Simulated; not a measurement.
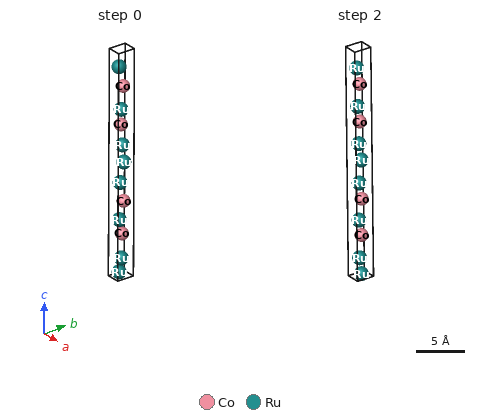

The structure of a crystal of CoRu2 (a generated structure, set up in P1) (coarse preliminary run) before (left) and after (right) a relaxation, at one scale.

The picture is a spheres-only view of the cell of the calculation, seen slightly off an axis.

These are results of DFT PBE, scalar-relativistic, plane waves, PAW, not measurements.

The input:
```yaml
crystal:
  lattice:
    - [2.6771940036, 0.0256478456, 0.015531962]
    - [-1.316385316, 2.2799136267, 0.03136185]
    - [0.1443856941, 0.4200035758, 24.6804464232]
  atoms:
    - { symbol: Co, position: [0.4347947176, 0.6918955484, 0.3238101372], spin: 1.3 }
    - { symbol: Co, position: [0.3664544447, 0.6766456842, 0.8278468604], spin: 1.3 }
    - { symbol: Co, position: [0.3195366905, 0.6643509466, 0.1779309181], spin: 1.3 }
    - { symbol: Co, position: [0.2253933639, 0.6293406891, 0.6561370427], spin: 1.3 }
    - { symbol: Ru, position: [0.1856007224, 0.5751186251, 0.0082586268] }
    - { symbol: Ru, position: [0.4611927263, 0.6793290553, 0.4958246373] }
    - { symbol: Ru, position: [0.6079414628, 0.3577161802, 0.4164052819] }
    - { symbol: Ru, position: [0.6087334464, 0.2603626898, 0.9280764661] }
    - { symbol: Ru, position: [0.7668310347, 0.3614657952, 0.0881676189] }
    - { symbol: Ru, position: [0.7376167488, 0.4191834548, 0.5836346735] }
    - { symbol: Ru, position: [0.6262528784, 0.3101833049, 0.2546052716] }
    - { symbol: Ru, position: [0.6596517634, 0.3744080264, 0.7393024654] }
basis:
  ecutwfc: 420
kpoints:
  mp_grid: { grid: [12, 12, 1] }
hamiltonian:
  xc: pbe
scf:
  occupations: { method: gaussian, width: 0.2 }
  lower_state_search: "off"
output:
  forces: true
  stress: true
  eigenvalues: true
  populations: true
magnetization:
  spin_polarized: true
relax:
  adjacent_minimum: "off"
  f_tol: 0.025
  max_steps: 60
  cell: { stress_tol: 0.25 }
```

Command:
```bash
dft run input.yaml --threads 4 --pin off --max-ram 8192MiB --backend cpu --events-out ev --progress --plain --runs-dir out
```

Summarise the run.

Answer. The run was cut off at its time limit before the relaxation converged, so the last structure is only a point on the way. After 2 geometry steps the energy has fallen by 4.741 eV per cell of the calculation. Largest force component: 5.5 eV/Å at the start, 0.71 eV/Å at the end. The pressure goes from 22.95 to −1.69 GPa. Ru8 moves most relative to the cell: 0.33 Å roughly along [2 3 −1]. By element the largest moves are Ru 0.33 Å, Co 0.30 Å. The drawn cell changes as follows: a 2.677 → 2.700 Å (+0.8 %), b 2.633 → 2.678 Å (+1.7 %), c 24.684 → 24.889 Å (+0.8 %), α 88.6° → 89.9°, β 89.3° → 89.8°, γ 119.4° → 120.0°; the volume changes by +2.9 %. Some distances before and after: Ru5–Ru9 2.177 → 2.574 Å, Co2–Ru8 3.001 → 2.642 Å, Co1–Ru7 2.961 → 2.624 Å, Ru6–Ru7 2.259 → 2.586 Å. The space group stays P1 (No. 1).

The PBE cell relaxation behind this (12 atoms in its input) was stopped at its time limit after 9.3 min of wall time on 4 threads of Intel Xeon at 2.6 GHz (Ice Lake), with a peak memory of 2.1 GiB. The host was shared, and the program was a development build.
